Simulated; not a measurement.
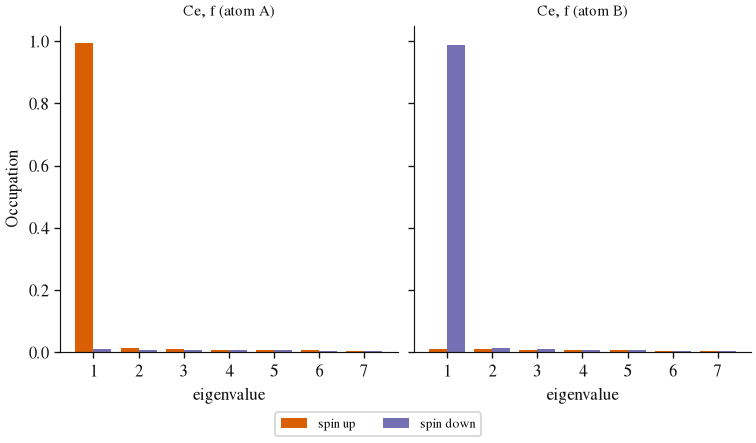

Eigenvalues of the local occupation matrix of the f shell, one panel for each unlike atom (Löwdin-orthogonalised atomic projectors).

The material is CeAgGe, space group P1, 6 atoms in the cell.

Computed with an electronic-structure code: DFT with r2SCAN, PAW plane waves, Ueff = 4.28 eV on Ce f, spin-polarised, 5×5×3 k mesh, 500 eV cutoff.

Question: What configuration do these occupations show?

Answer: Counting eigenvalues over 0.6 as filled, Ce (atom A) has 1 filled f state (f¹), 1 up and 0 down; the eigenvalues sum to 1.1; Ce (atom B) has 1 filled f state (f¹), 0 up and 1 down; the eigenvalues sum to 1.1.

The run may have settled in a state above the lowest, so this need not be the ground state. The cell is at 10 GPa in this functional.

Time and hardware: the run behind this (6 atoms in its input) needed 3.3 min on 2 threads of Intel Xeon Platinum 8259CL (Skylake/Cascade Lake). The host was shared, and the program was a development build.
